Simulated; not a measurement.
```csv
atom,x (Å),y (Å),z (Å)
Ni,-0.0021,0.0000,-0.0035
Cl,2.1939,0.0101,0.0148
N,-0.0098,1.8450,-0.0022
C,-0.0124,2.9963,-0.0019
C,-0.0147,4.4489,-0.0029
H,-0.1277,4.8232,1.0259
H,-0.8517,4.8236,-0.6113
H,0.9318,4.8269,-0.4180
Cl,-2.1979,-0.0101,-0.0215
N,0.0064,-1.8450,-0.0034
C,0.0112,-2.9963,0.0003
C,0.0173,-4.4489,0.0063
H,-0.0260,-4.8271,-1.0263
H,-0.8553,-4.8266,0.5603
H,0.9370,-4.8199,0.4834
```

Geometry: B3LYP-D4/def2-SVP.

All numbers below come from RKS PBE0-D4/def2-TZVP.

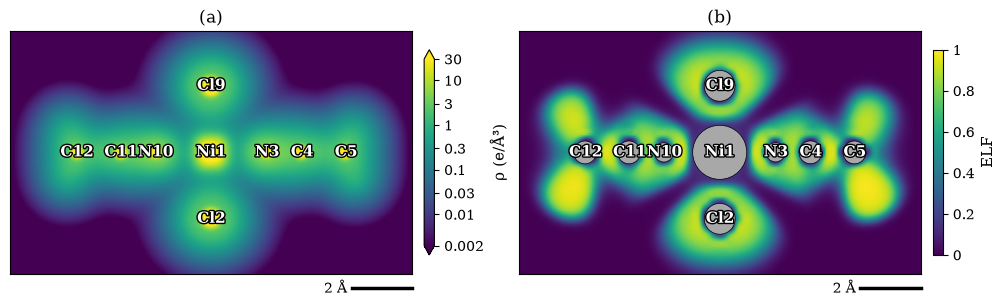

C4H6Cl2N2Ni. (a) electron density; (b) electron localisation function on the plane of atoms Cl9, Ni1 and N10. Grey discs cover the atomic cores in the ELF map.

> What does the map show?

The section cuts through Ni, Cl, N and C sites. C–N (1.15 Å): ρ is about 3.6 e/Å³ halfway; the ELF peaks at about 0.85 between the atoms: a short, multiple covalent bond. C–C (1.45 Å): ρ at the midpoint is about 1.8 e/Å³; the ELF peaks at about 0.95 between the atoms (localised, covalent bonding). Ni–N (1.84 Å): the density is about 0.79 e/Å³ at the midpoint; the ELF peaks at about 0.90 in the valence shell of N, 0.6 Å from its nucleus, and is about 0.25 at the midpoint. Ni–Cl (2.20 Å): ρ is about 0.63 e/Å³ halfway; the ELF peaks at about 0.85 in the valence shell of Cl, 0.9 Å from its nucleus, and is about 0.50 at the midpoint.

Timing: the PBE0-D4/def2-TZVP single point behind this (15 atoms in its input) needed 8.5 s (wall time) on 4 threads of Intel Xeon 6975P-C. Command: `dft run in.yaml --threads 4 --pin off --events-out ev --progress --plain --max-ram 8704MiB`. The host was shared with other jobs. The program was a development build.
